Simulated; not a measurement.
```xyz
5

F    -1.4643   -0.0535    0.9028
Si   -0.6309   -0.0681   -0.4711
S     1.1602    1.0440   -0.4140
H    -0.2483   -1.4727   -0.7638
H    -1.4739    0.5404   -1.5313
```

The calculation used UKS PBE0/6-31G*.

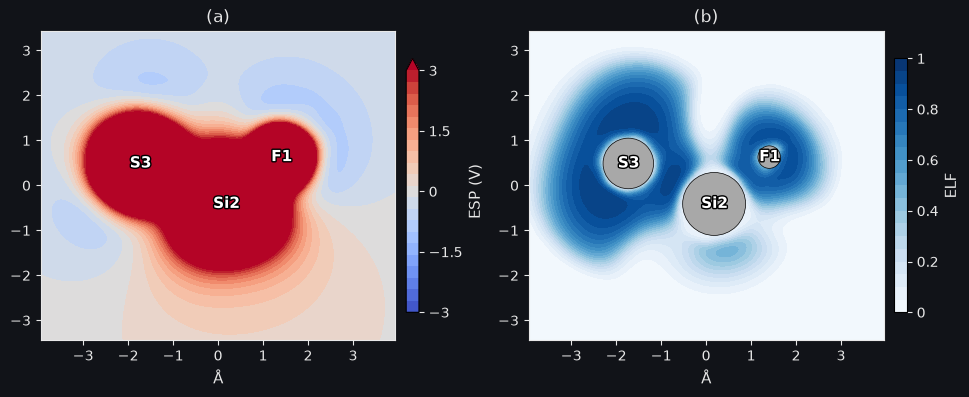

FH₂SSi (doublet). (a) molecular electrostatic potential; (b) ELF on the plane of atoms F1, Si2 and S3. Grey discs cover the atomic cores in the ELF map.

**What does the map show?**

The section cuts through F, Si and S sites. Si–F (1.61 Å): the ELF peaks at about 0.80 in the valence shell of F, 0.6 Å from its nucleus, and is about 0.45 at the midpoint. Si–S (2.11 Å): the ELF peaks at about 0.95 between the atoms: a shared electron pair. The ELF also peaks beside S3 and F1, away from the bonds: non-bonding electrons, paired or unpaired. Outside the dense part of the molecule the potential is most negative (−0.9 V) near F1.

The PBE0/6-31G* relaxation behind this (5 atoms in its input) took 22 s of wall time on one thread of Arm Neoverse V1, with a peak memory of 0.14 GiB. The host was shared, and the program was a development build.
